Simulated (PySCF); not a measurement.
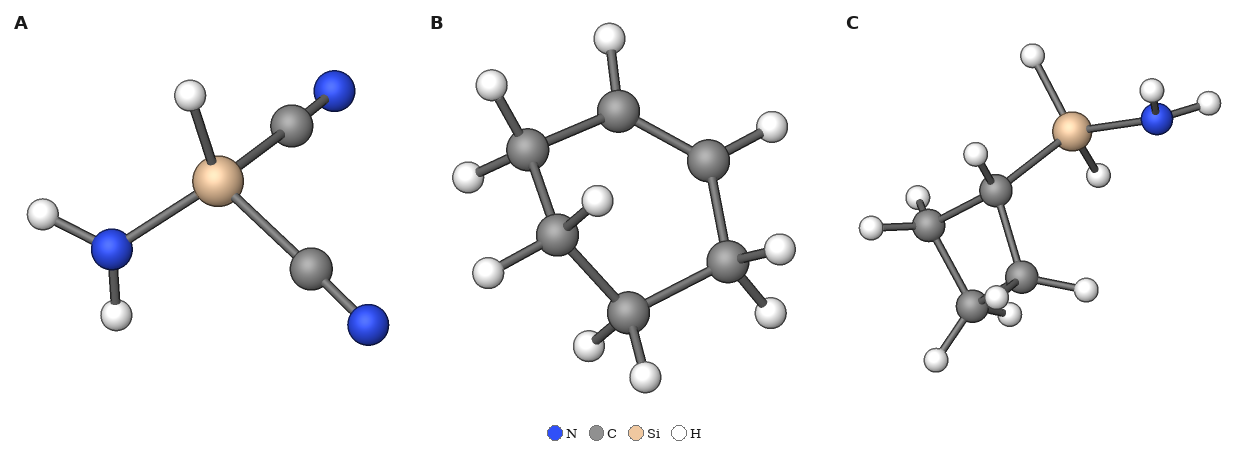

The picture comes from a calculation with PySCF.

```xyz
17
charge 0, multiplicity 1
N     2.5063    0.8381    0.5108
Si    1.3694   -0.4723    0.6001
C     0.0234   -0.2222   -0.6878
C    -1.2389   -1.0902   -0.4448
C    -1.9220    0.1404    0.1821
C    -0.8489    1.0382   -0.4637
H     3.1253    1.0015    1.2974
H     3.0050    0.9950   -0.3589
H     0.7988   -0.4381    1.9844
H     1.9432   -1.8491    0.3943
H     0.4798   -0.3185   -1.6885
H    -1.1370   -1.9913    0.1832
H    -1.7159   -1.3942   -1.3898
H    -1.8454    0.1357    1.2799
H    -2.9717    0.3284   -0.0888
H    -0.4213    1.8496    0.1465
H    -1.1925    1.4724   -1.4158
```

**Which picture belongs to the input above?**

C. The file holds C4H11NSi, `N[SiH2]C1CCC1`.

Cost: 3 timed runs behind this (inputs of 9 to 17 atoms) took 11 to 56 s of wall time each, on one thread of Arm Neoverse V1 or Arm Neoverse V2. The hosts were shared, so the times are rough.
